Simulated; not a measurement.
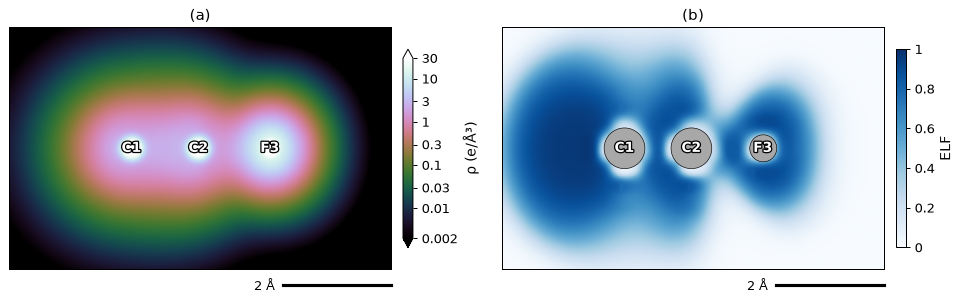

The picture shows: C₂F (SMILES [C-]#CF) (charge −1). (a) electron density; (b) electron localisation function on a plane that holds the molecular axis. Grey discs cover the atomic cores in the ELF map.

Geometry: PBE0-D4/def2-TZVPD.

Computed with isolated molecule in a Gaussian basis; Kohn-Sham density functional theory, functional PBE0.

Question: Describe what can be read from this map.

Answer: The plane passes through C and F nuclei.
C–C (1.24 Å): ρ at the midpoint is about 2.5 e/Å³; the ELF peaks at about 0.85 between the atoms; a short, multiple covalent bond.
C–F (1.33 Å): ρ is about 2.3 e/Å³ halfway, with its minimum of 1.7 e/Å³ about 0.5 Å from C; the ELF peaks at about 0.85 between the atoms: a shared but strongly polarised pair.
The ELF also peaks beside F3 and C1, away from the bonds: lone-pair regions.

The run behind this (3 atoms in its input) took 0.78 s on 2 threads of Arm Neoverse V2. The host was shared, so the time is rough. The program was a development build.
